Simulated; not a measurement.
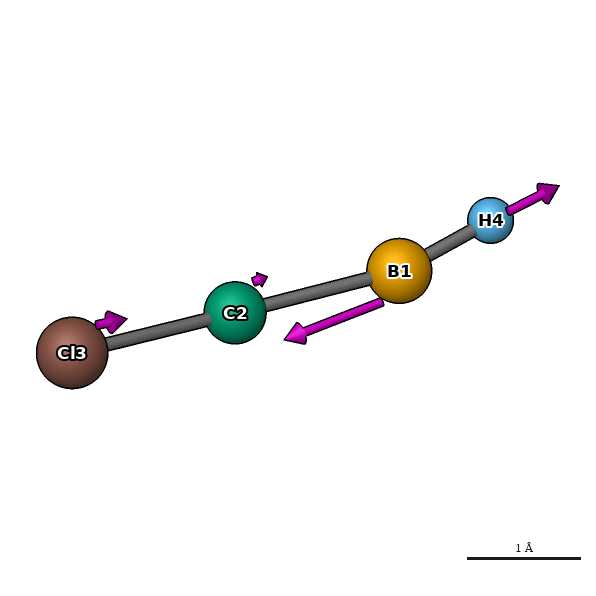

Arrows show the forces on the atoms, 0.08 Å of arrow for 1 eV/Å; forces under a tenth of the largest aren't drawn. The species has charge +1 and is a spin singlet. Level of theory: PBE0-D4/def2-TZVPP.

Question: On which atom is the force largest, and how large is it?

Answer: On B1: 12.75 eV/Å.

Question: Along which bond is the force strongest?

Answer: B1–H4, now 1.005 Å: the forces push its atoms apart, so a first step downhill lengthens it.

List the force components in the frame of the picture (x right, y up, z towards the viewer), in eV/Å.

| atom | Fx | Fy | Fz |
| --- | --- | --- | --- |
| B1 | −10.96 | −4.27 | 4.91 |
| C2 | 1.68 | 0.63 | −0.42 |
| Cl3 | 3.49 | 0.70 | −1.66 |
| H4 | 5.80 | 2.94 | −2.84 |

The PBE0-D4/def2-TZVPP run behind this (4 atoms in its input) took 3.8 s of wall time on 4 threads (processor not recorded). The program was a development build.
